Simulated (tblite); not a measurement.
Run report: C2H8Si2, dissociation calculation

The run: dissociation calculation of C2H8Si2, SMILES C=C[SiH2][SiH3]. Method and program: GFN1-xTB, U-SCC (tblite 0.8.0).

The geometry comes from this level: PBE0-D4/def2-TZVP.

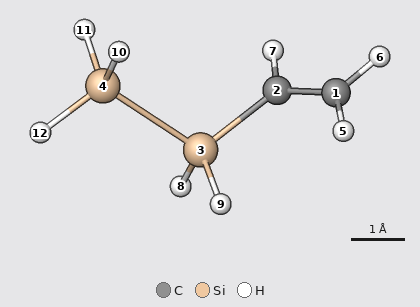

Fig. 1: The input geometry (ball-and-stick view, seen at a tilt; atoms are numbered from 1 in the order of the input).

## The input (xtb_job.py)
```python
import json
import numpy as np
from tblite.interface import Calculator
from tblite.interface import symbols_to_numbers

geometry = """
C      0.261400     2.320900    -0.165300
C      0.214400     1.230000     0.594600
Si    -0.877500    -0.232200     0.226900
Si     0.416100    -2.109800    -0.312200
H     -0.363300     2.431200    -1.047200
H      0.923200     3.152700     0.059300
H      0.867900     1.181500     1.464700
H     -1.718300    -0.565500     1.411800
H     -1.772600     0.110700    -0.913100
H      1.217600    -1.851600    -1.539100
H      1.352900    -2.422400     0.802300
H     -0.445000    -3.300800    -0.548800
"""
lines = [l.split() for l in geometry.strip().splitlines()]
symbols = [l[0] for l in lines]
numbers = np.array(symbols_to_numbers(symbols))
positions = np.array([l[1:4] for l in lines], float) / 0.5291772

def run(atoms, charge, uhf):
    calc = Calculator("GFN1-xTB", numbers[atoms], positions[atoms], charge=charge, uhf=uhf)
    calc.set("verbosity", 0)
    calc.add("spin-polarization", 1.0)
    return calc.singlepoint()

res = run(list(range(len(numbers))), 0, 0)
a, b = [0, 1, 2, 3, 4, 5, 6, 7, 8, 9, 11], [10]  # atoms on either side of the bond
channels = [[0, 1, 0, 1], [1, 0, -1, 0]]  # charge and unpaired electrons of a, then of b
print(f"whole molecule: E = {res.get('energy'):.8f} Eh")
print("fragment a:", " ".join(symbols[i] for i in a), "  fragment b:", " ".join(symbols[i] for i in b))
de = []
for qa, na, qb, nb in channels:
    ea, eb = run(a, qa, na).get("energy"), run(b, qb, nb).get("energy")
    de.append(float(ea + eb - res.get("energy")))
    print(f"a({qa:+d}, {na}) + b({qb:+d}, {nb}): E(a) = {ea:.6f}, E(b) = {eb:.6f} Eh, snapping energy {de[-1] * 627.5095:.3f} kcal/mol")
out = {k: np.asarray(res.get(k)).tolist() for k in ("energy", "gradient", "charges", "dipole", "orbital-energies", "orbital-occupations")}
out.update(symbols=symbols, positions=(positions * 0.529177210903).tolist(), snap=de)
json.dump(out, open("results.json", "w"))
```

Launch command:
```bash
python xtb_job.py
```

## What the program printed
```
whole molecule: E = -12.19714834 Eh
fragment a: C C Si Si H H H H H H H   fragment b: H
a(+0, 1) + b(+0, 1): E(a) = -11.585083, E(b) = -0.437242 Eh, snapping energy 109.703 kcal/mol
a(+1, 0) + b(-1, 0): E(a) = -11.153515, E(b) = -0.567809 Eh, snapping energy 298.584 kcal/mol
```

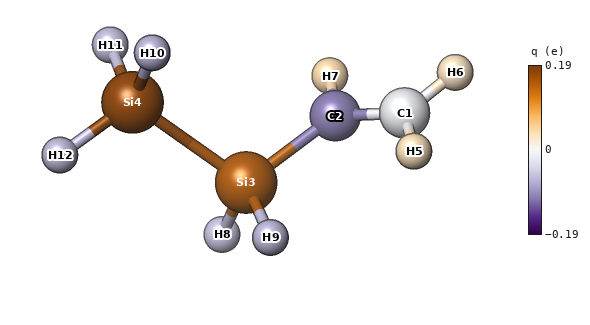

Fig. 2: Mulliken charges, as the colour of each atom (ball-and-stick view, seen on its broad side; atoms are numbered from 1 in the order of the input). By element: C −0.11 to −0.01, Si +0.16 to +0.18 and H −0.07 to +0.05 e.

## Summary

```json
{"quantity": "outcome", "value": "converged"}
{"quantity": "total energy", "value": "−12.197148 hartree"}
{"quantity": "basis functions", "value": "42"}
{"quantity": "largest force", "value": "0.842 eV/Å"}
{"quantity": "HOMO", "value": "−11.25 eV"}
{"quantity": "LUMO", "value": "−7.79 eV"}
{"quantity": "dipole moment", "value": "1.24 D"}
{"quantity": "hardware", "value": "1 thread of Intel Xeon @ 2.50GHz (Skylake/Cascade Lake), 189 GiB of memory available, shared host"}
{"quantity": "peak memory", "value": "0.069 GiB"}
```

Timing: the tblite run behind this (12 atoms in its input) took 0.41 s on one thread of Intel Xeon at 2.5 GHz (Skylake/Cascade Lake). The machine was shared, so the time is rough.
